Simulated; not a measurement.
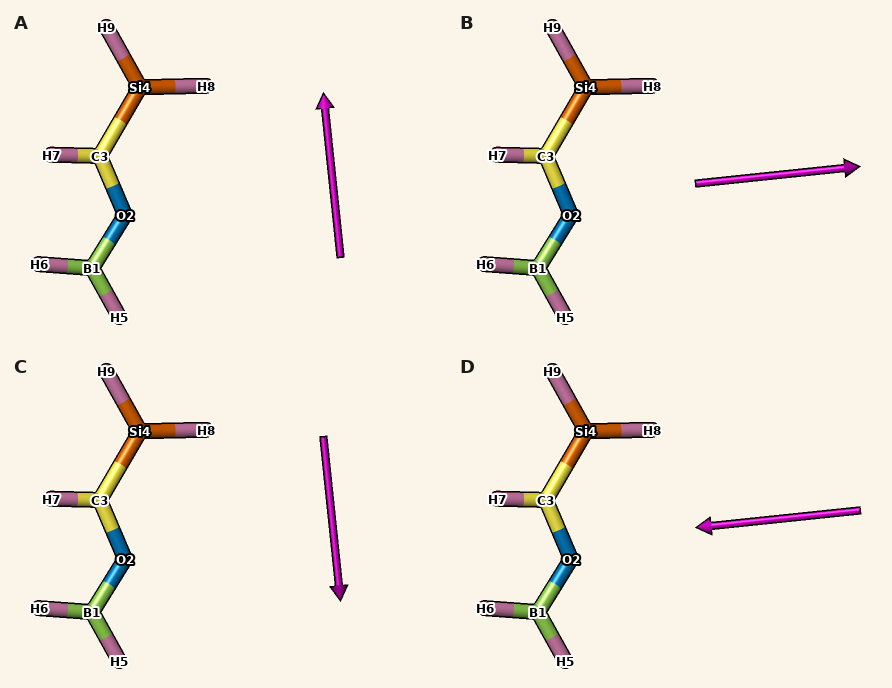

The same molecule four times, each with an arrow. The computed structure is the end point of a PBE0-D4/def2-TZVP optimisation. No frequency run is at hand to confirm it as a minimum. Method: RKS PBE0-D4/def2-TZVP.

Which arrow points along the dipole moment, from the negative to the positive end?

Answer. A. The dipole moment is 1.45 D; it points from the side of H5 to the side of H9 (the outermost atoms at the two ends).

The PBE0-D4/def2-TZVP run behind this (9 atoms in its input) took 38 s of wall time on 2 threads of Arm Neoverse V1. The host was shared, so the time is rough. The program was a development build.
